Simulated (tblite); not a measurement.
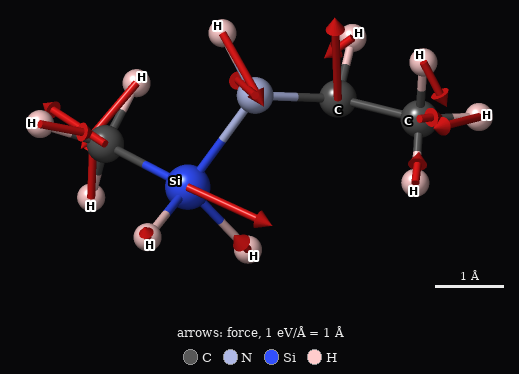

Starting geometry of C₃H₁₀NSi (multiplicity 2) with the computed forces as red arrows. The picture is a ball-and-stick view, seen at a tilt.

Theory: tblite 0.8.0, GFN2-xTB geometry optimisation, gas phase. 

### Is this structure relaxed? If not, where do the atoms go?

It isn't relaxed: the largest force vector, on a C atom, is 1.61 eV/Å. The final displacements have little in common with the starting forces (cosine between the two patterns 0.26). Over 94 geometry steps the energy falls by 96.6 kJ/mol. The atom that moves furthest after the best rigid fit is an H atom (1.37 Å). By element the largest moves are H 1.37 Å, C 0.89 Å, N 0.74 Å, Si 0.46 Å. Some distances before and after: C–N 1.438 → 1.376 Å, N–Si 1.780 → 1.729 Å, C–H 1.128 → 1.086 Å, H–N 1.049 → 1.009 Å. Among the angles between lasting bonds that change: C–N–Si 107.0° → 129.0°, C–C–H 107.4° → 120.2°, C–C–N 114.2° → 120.3°. Among other motions, groups turn about C–Si by about 25°.

The GFN2-xTB geometry optimisation behind this (15 atoms in its input) took 0.52 s on one thread of Arm Neoverse V1, with a peak memory of 0.18 GiB. The host was shared with other jobs.
